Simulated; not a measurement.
```yaml
atoms:
  - { symbol: C, position_ang: [0.0219, -1.2146, 2.6846] }
  - { symbol: Zn, position_ang: [0.0074, -0.4113, 0.9141] }
  - { symbol: O, position_ang: [-0.0667, -1.1549, -0.9098] }
  - { symbol: C, position_ang: [-0.0676, -0.4587, -1.9605] }
  - { symbol: C, position_ang: [-0.0185, 0.9297, -2.0540] }
  - { symbol: C, position_ang: [0.0405, 1.7773, -0.9510] }
  - { symbol: O, position_ang: [0.0593, 1.4488, 0.2658] }
  - { symbol: H, position_ang: [-0.6014, -2.1105, 2.7094] }
  - { symbol: H, position_ang: [-0.3476, -0.5131, 3.4348] }
  - { symbol: H, position_ang: [1.0379, -1.5040, 2.9629] }
  - { symbol: H, position_ang: [-0.1128, -1.0207, -2.9037] }
  - { symbol: H, position_ang: [-0.0271, 1.3750, -3.0397] }
  - { symbol: H, position_ang: [0.0746, 2.8569, -1.1530] }
```

Geometry: PBE0-D4/def2-TZVP.

All numbers below come from an electronic-structure code, RKS PBE0-D4/def2-TZVPP.

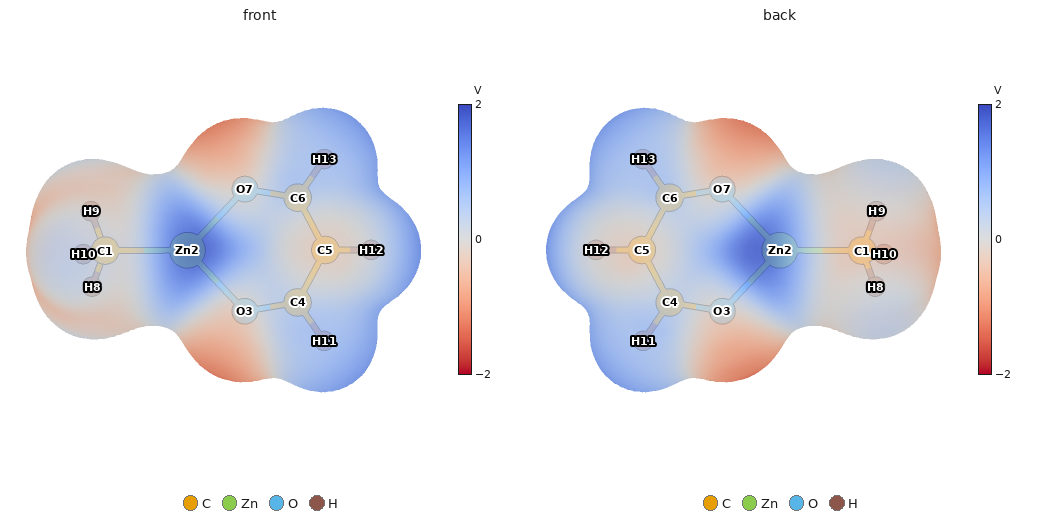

C$_{4}$H$_{6}$O$_{2}$Zn. The electrostatic potential painted on the density surface at 0.002 e/bohr³, seen from the front and from behind; the colour scale runs from red (negative) to blue (positive).

Where is the surface potential most negative and most positive?

Answer. The most negative region (about −1.2 V) lies over O3 and O7, the most positive (about +1.7 V) over Zn2.

A run of the PBE0-D4/def2-TZVPP single point behind this (13 atoms in its input) needed 4.5 s on 8 threads of Arm Neoverse V1. Launch command: `dft run in.yaml --threads 8 --pin off --events-out ev --progress --plain --max-ram 18278MiB`. The host was shared with other jobs. The program was a development build.
